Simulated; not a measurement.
# The band structure of PtSeS

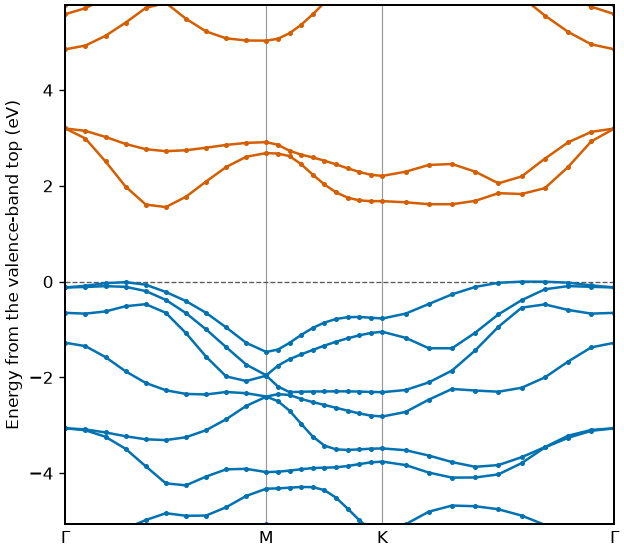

A single layer of PtSeS with a hexagonal cell, 2.5 Å from its lowest to its highest nuclei, a = 3.587 Å in the plane. The plot shows bands computed with PBEsol (a plane-wave cutoff of 420 eV and 6 × 6 × 1 k-points). Dots are the computed points. Zero is the top of the valence band.

Along this path the valence-band top lies between Γ and K (about 40 % of the way from Γ) and the conduction-band bottom between Γ and M (about 50 % of the way from Γ). That makes an indirect gap of 1.56 eV. Vertical transitions start at 1.67 eV, between Γ and M (about 40 % of the way from Γ). Another maximum, between Γ and M (about 30 % of the way from Γ), lies only 11 meV lower. PBEsol as a rule gives too small a gap, so the measured one is probably larger. Spin–orbit coupling is left out.

| point | highest filled (eV) | lowest empty (eV) | difference (eV) |
| --- | --- | --- | --- |
| Γ | −0.12 | 3.20 | 3.32 |
| M | −1.47 | 2.68 | 4.15 |
| K | −0.77 | 1.68 | 2.45 |

The run (SCF and bands, PBEsol, PtSeS, 3 atoms, k-mesh 6×6×1, cutoff 420 eV) took 8.1 s on 4 threads of Arm Neoverse N1, shared host.
